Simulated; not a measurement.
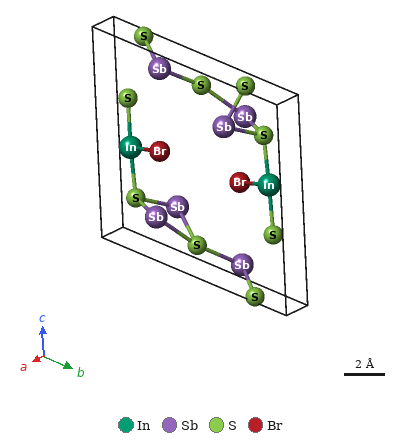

The starting structure (ball-and-stick view of the cell of the calculation, seen slightly off an axis).

Molecular dynamics, with input and output: InSb₂S₄Br

System: InSb₂S₄Br (P1, 16 atoms in the cell).
Method: DFT, PBEsol, plane waves, PAW.

The structure is a deliberately distorted cell.

## Input
```yaml
crystal:
  lattice:
    - [0.020684, 3.842808, 0.029464]
    - [10.011932, -1.867442, -0.061299]
    - [-4.326179, 1.820198, -10.143144]
  atoms:
    - { symbol: In, position: [0.340967, 0.102209, 0.433429] }
    - { symbol: In, position: [0.674988, 0.898061, 0.566727] }
    - { symbol: Sb, position: [0.038694, 0.310481, 0.213687] }
    - { symbol: Sb, position: [0.977907, 0.698669, 0.7835] }
    - { symbol: Sb, position: [0.700138, 0.324775, 0.907166] }
    - { symbol: Sb, position: [0.28587, 0.683016, 0.088956] }
    - { symbol: S, position: [0.207739, 0.08371, 0.653801] }
    - { symbol: S, position: [0.784359, 0.921819, 0.344003] }
    - { symbol: S, position: [0.299086, 0.503884, 0.874975] }
    - { symbol: S, position: [0.679051, 0.486034, 0.127321] }
    - { symbol: S, position: [0.104896, 0.173475, 0.975292] }
    - { symbol: S, position: [0.912807, 0.820766, 0.019072] }
    - { symbol: S, position: [0.456259, 0.132382, 0.210793] }
    - { symbol: S, position: [0.528587, 0.862532, 0.781426] }
    - { symbol: Br, position: [0.909567, 0.330195, 0.526592] }
    - { symbol: Br, position: [0.114403, 0.669294, 0.466551] }
kpoints:
  mp_grid: { grid: [4, 2, 2] }
  KSPACING: 60
magnetization:
  spin_polarized: false
scf:
  occupations: { method: fermi_dirac, width: 0.1 }
  max_iter: 100
hamiltonian:
  pseudopotentials: { kind: paw }
  xc: pbesol
basis:
  ecutwfc: 420
md:
  timestep: 1.0
  n_steps: 8
  ensemble: nvt_langevin
  temperature: 100.0
  initial_velocities: maxwell_boltzmann
  seed: 96147
```

Run as:
```bash
dft run input.yaml --threads 2 --pin off --max-ram 2560MiB --backend cpu --events-out ev --progress --plain --runs-dir out
```

## The program's output
```
Error: YAML parse error: error: line 25 column 3: unknown field `KSPACING`, expected one of mp_grid, list, band_path, initial_grid, further_shifts
  --> <input>:25:3
   |
23 | kpoints:
24 |   mp_grid: { grid: [4, 2, 2] }
25 |   KSPACING: 60
   |   ^ unknown field `KSPACING`, expected one of mp_grid, list, band_path, initial_grid, further_shifts
26 | magnetization:
27 |   spin_polarized: false
   |
```

## What the run reported

| quantity | value |
| --- | --- |
| outcome | refused by the program |
| space group of the start (tolerance 0.01 Å) | P1 (1) |
| hardware | 2 threads of Arm Neoverse N1, 98 GiB of memory available, shared host |

## Diagnosis

The input was spoiled on purpose: a keyword of another program (`kpoints.KSPACING`). The program refused the input: “YAML parse error: error: line 25 column 3: unknown field `KSPACING`, expected one of mp_grid, list, band_path, initial_grid, further_shifts --> <input>:25:3 | 23 | kpoints: 24 | mp_grid: { grid: [4, 2, 2] } 25 | KSPACING: 60 | ^ unknown field `KSPACING`, expected one of mp_grid, list, band_path, initial_grid, …”

Time and hardware: the run behind this (16 atoms in its input) lasted 0.03 s of wall time on 2 threads of Arm Neoverse N1. The machine was shared with other jobs. The program was a development build.
